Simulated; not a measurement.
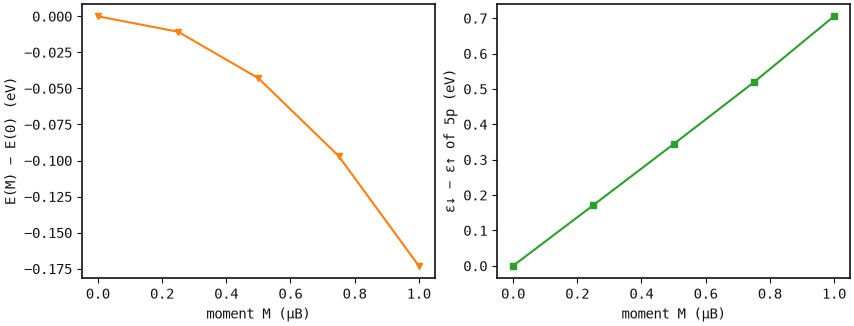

For In in [Kr] 4d10 5s2 5p1, the spin moment of the 5p shell is fixed at a series of values. All numbers are computed, not measured: scalar-relativistic Kohn-Sham, PBEsol, spin-polarised, spherical densities, finite nucleus (the in-house radial solver). The plot shows the energy and the exchange splitting.

Describe both curves.

Answer. The energy falls with the moment, to −0.173 eV at M = 1 μB, the largest moment run; with one electron or hole in the shell the exact energy would hardly depend on M, so most of the fall is the functional's fractional-spin error. A fit E = −I M²/4 gives an exchange integral I of about 0.69 eV, and the exchange splitting grows nearly in proportion to M, to 0.705 eV (0.71 eV per μB).

Time and hardware: 5 timed runs behind this needed 0.22 to 0.23 s of wall time each (median 0.22 s), on one thread (processor not recorded).
